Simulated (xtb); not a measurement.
# GFN0-xTB run of CH7GeNOSi (SMILES [CH2]1O[SiH2][NH][GeH2]1)

Aim: a geometry optimisation of CH7GeNOSi. 

The results are computed with xtb 6.7.1.

3 further runs of the same task are left out: 1 that didn't finish, 2 set aside as unsound or not needed.

**1. Starting point**

CH7GeNOSi: 12 atoms, total charge 0, spin state singlet. As SMILES, `[CH2]1O[SiH2][NH][GeH2]1`. The shape was relaxed beforehand at GFN2-xTB. This is one conformer, not always the lowest. The run starts from this shape.

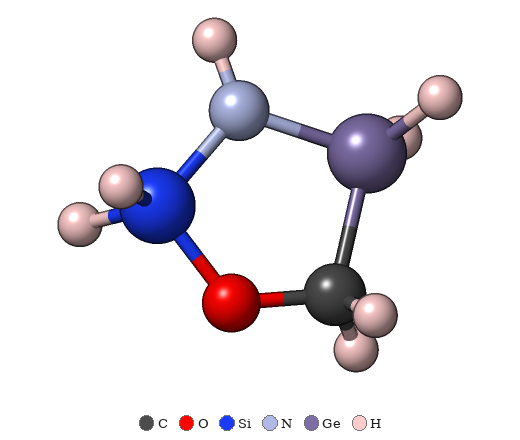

The structure, seen from a chosen angle (carbon dark grey, oxygen red, silicon blue, nitrogen light blue, germanium purple, hydrogen pink).

**2. A geometry optimisation at GFN0-xTB**

Contents of input.sdf:

```

     RDKit          3D

 12 12  0  0  0  0  0  0  0  0999 V2000
   -1.1715    0.8601   -0.0781 C   0  0  0  0  0  0  0  0  0  0  0  0
   -0.5161    0.8269    1.1555 O   0  0  0  0  0  0  0  0  0  0  0  0
    0.7509   -0.1470    1.4307 Si  0  0  0  0  0  4  0  0  0  0  0  0
    1.0104   -0.8398   -0.1399 N   0  0  0  0  0  0  0  0  0  0  0  0
   -0.1639   -0.2611   -1.3875 Ge  0  0  0  0  0  4  0  0  0  0  0  0
   -2.1952    0.4870    0.0572 H   0  0  0  0  0  0  0  0  0  0  0  0
   -1.2523    1.9053   -0.3993 H   0  0  0  0  0  0  0  0  0  0  0  0
    0.3601   -1.1874    2.3801 H   0  0  0  0  0  0  0  0  0  0  0  0
    1.8676    0.6987    1.8389 H   0  0  0  0  0  0  0  0  0  0  0  0
    1.7827   -1.4544   -0.3191 H   0  0  0  0  0  0  0  0  0  0  0  0
    0.5345    0.4756   -2.5129 H   0  0  0  0  0  0  0  0  0  0  0  0
   -0.9301   -1.4191   -1.9918 H   0  0  0  0  0  0  0  0  0  0  0  0
  2  1  1  0
  3  2  1  0
  4  3  1  0
  5  4  1  0
  5  1  1  0
  6  1  1  0
  7  1  1  0
  8  3  1  0
  9  3  1  0
 10  4  1  0
 11  5  1  0
 12  5  1  0
M  END
$$$$
```

Started as:

```sh
xtb input.sdf --opt loose --gfn 0 --pop --parallel 1 > xtb.out 2> xtb.err
```

The program printed:

```text
* xtb version 6.7.1
[...]
          :  # basis functions                  46          :
[...]
          :  # electrons                        30          :
[...]
 Zeroth order Hamiltonian       ...        0 min,  0.001 sec ( 14.083%)
[...]
   *** GEOMETRY OPTIMIZATION CONVERGED AFTER 5 ITERATIONS ***
[...]
         ::                     SUMMARY                     ::
         :::::::::::::::::::::::::::::::::::::::::::::::::::::
         :: total energy             -16.106122193681 Eh    ::
         :: gradient norm              0.003071820553 Eh/a0 ::
         :: HOMO-LUMO gap              5.202145150038 eV    ::
         ::.................................................::
         :: H0 energy                -15.998612447545 Eh    ::
         :: repulsion energy           0.145608987430 Eh    ::
         :: electrostat energy        -0.236796792454 Eh    ::
         :: -> Gsolv                   0.000000000000 Eh    ::
         ::    -> Gsasa                0.000000000000 Eh    ::
         ::    -> Gshift               0.000000000000 Eh    ::
         :: dispersion energy         -0.003532618177 Eh    ::
         :: short-range corr.         -0.012789322935 Eh    ::
         :: add. restraining           0.000000000000 Eh    ::
         :: total charge               0.000000000000 e     ::
         :::::::::::::::::::::::::::::::::::::::::::::::::::::
[...]
        15        2.0000           -0.4218415             -11.4789 (HOMO)
        16                         -0.2306662              -6.2767 (LUMO)
[...]
     #   Z          covCN         q      C6AA      α(0)
     1   6          3.683    -0.114    25.585     7.325
     2   8          1.623    -0.466    22.028     6.348
     3  14          3.749     0.759   128.735    20.960
     4   7          2.508    -1.117    57.226    11.322
     5  32          3.810     0.724   171.774    23.368
     6   1          0.923     0.088     1.894     2.152
     7   1          0.923     0.089     1.884     2.147
     8   1          0.922    -0.079     4.872     3.452
     9   1          0.922    -0.079     4.882     3.456
    10   1          0.860     0.402     0.475     1.080
    11   1          0.937    -0.104     5.689     3.729
    12   1          0.937    -0.105     5.724     3.741
[...]
     #   Z sym  total        # sym  WBO       # sym  WBO       # sym  WBO
 ---------------------------------------------------------------------------
     1   6      3.920 --     2      0.967     5      0.953     7      0.941
                             6      0.939
     2   8      2.228 --     3      1.179     1      0.967
     3  14      3.938 --     2      1.179     4      0.917     9      0.890
                             8      0.890
     4   7      2.905 --    10      0.945     5      0.931     3      0.917
     5  32      3.780 --     1      0.953     4      0.931    12      0.882
                            11      0.882
     6   1      1.000 --     1      0.939
     7   1      1.001 --     1      0.941
     8   1      0.923 --     3      0.890
     9   1      0.923 --     3      0.890
    10   1      0.965 --     4      0.945
[...]
          | TOTAL ENERGY              -16.106122193681 Eh   |
          | GRADIENT NORM               0.003071820553 Eh/α |
          | HOMO-LUMO GAP               5.202145150038 eV   |
           -------------------------------------------------
[...]
```

Standard error:

```text
normal termination of xtb
```

Run time: 0.059 s. Hardware: 1 thread of Arm Neoverse N1, shared host.

The path in brief:

```csv
step,energy from the first frame kept (eV)
0,0.0000
1,-0.0682
2,-0.0861
3,-0.0886
4,-0.0895
```

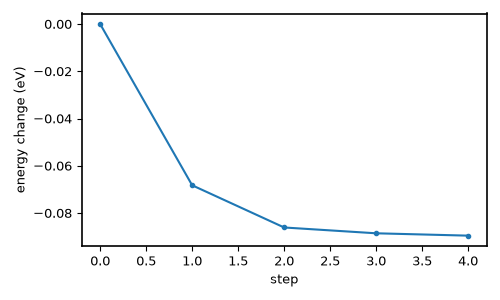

Energy along the run.

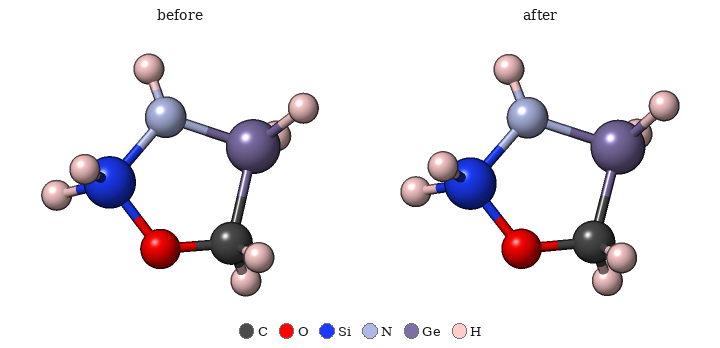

Before and after, at one scale.

After the run. Bond lengths: C1–O2 1.429 Å, O2–Si3 1.606 Å, Si3–N4 1.766 Å, C1–Ge5 1.973 Å, N4–Ge5 1.861 Å, C1–H6 1.103 Å, C1–H7 1.102 Å, Si3–H8 1.450 Å, Si3–H9 1.449 Å, N4–H10 1.014 Å, Ge5–H11 1.503 Å, Ge5–H12 1.502 Å. Some angles: C1–O2–Si3 121.9°, O2–C1–Ge5 111.6°, O2–Si3–N4 100.8°, Si3–N4–Ge5 114.1°, C1–Ge5–N4 91.4°, O2–C1–H6 107.7°, O2–C1–H7 107.3°, Ge5–C1–H6 111.7°, Ge5–C1–H7 112.6°, O2–Si3–H8 113.0°.

**3. Results**

At GFN0-xTB:

| quantity | value |
| --- | --- |
| total energy at the end | -16.10612 Eh |
| dipole moment | 1.91 D |
| HOMO energy | -11.48 eV |
| LUMO energy | -6.28 eV |
| HOMO–LUMO gap | 5.20 eV |
| dispersion energy | -9.27 kJ/mol |
| mean polarisability (D4 model) | 89.1 bohr³ |

At the final geometry: Bond lengths: C1–O2 1.429 Å, O2–Si3 1.606 Å, Si3–N4 1.766 Å, C1–Ge5 1.973 Å, N4–Ge5 1.861 Å, C1–H6 1.103 Å, C1–H7 1.102 Å, Si3–H8 1.450 Å, Si3–H9 1.449 Å, N4–H10 1.014 Å, Ge5–H11 1.503 Å, Ge5–H12 1.502 Å. Some angles: C1–O2–Si3 121.9°, O2–C1–Ge5 111.6°, O2–Si3–N4 100.8°, Si3–N4–Ge5 114.1°, C1–Ge5–N4 91.4°, O2–C1–H6 107.7°, O2–C1–H7 107.3°, Ge5–C1–H6 111.7°, Ge5–C1–H7 112.6°, O2–Si3–H8 113.0°. The optimisation took 5 steps and changed the energy by -0.090 eV.
